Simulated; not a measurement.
# Stretching a chain: linear Hf chain

Runs of a linear Hf chain, by PBE; each point is a run of its own. Spin–orbit coupling is left out.

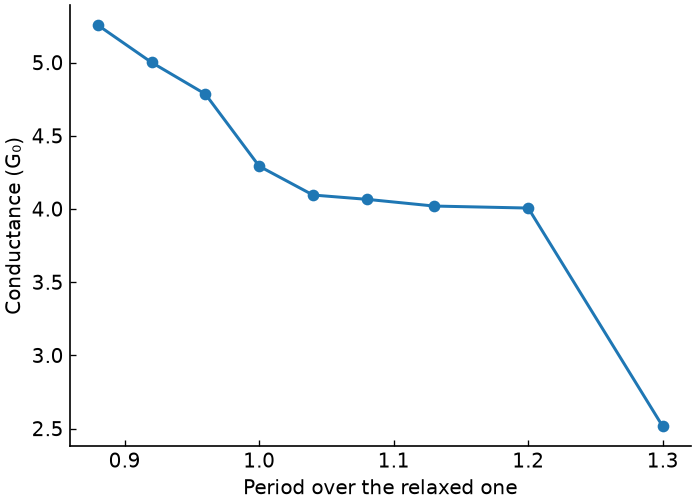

At the relaxed period the conductance is 4.29 G₀; squeezed to 0.88 of it the chain has 5.26 and drawn out to 1.30 it has 2.51. The sizes of the chain's magnetic moments add up to 0.0 μB a cell at 0.88 and 4.8 at 1.3. They change most between 1.2 and 1.3, from 0.0 to 4.8 μB, where the conductance goes from 4.01 to 2.51 G₀; runs started from other moments may change elsewhere. The atoms stay evenly spaced along the axis here, where a real chain might bend, pair up or break. The values count the open channels of a perfect chain, without contacts. Thermal smearing or an odd number of channels over both spins keeps some of them from being whole numbers.

Values given without a source come from calculations.

Measured cost of this study's runs, whether or not they are used above (SCF and transmission, PBE, spin-polarised, Hf, 2 atoms, cutoff 420 eV), all on 4 threads of Arm Neoverse V2, shared host:

| k-mesh | runs | wall time |
| --- | --- | --- |
| 1×1×18 | 1 | 38 s |
| 1×1×17 | 1 | 39 s |
| 1×1×16 | 2 | 42 to 44 s each |
| 1×1×15 | 2 | 31 to 40 s each |
| 1×1×14 | 1 | 32 s |
| 1×1×13 | 1 | 43 s |
| 1×1×12 | 1 | 2 min |
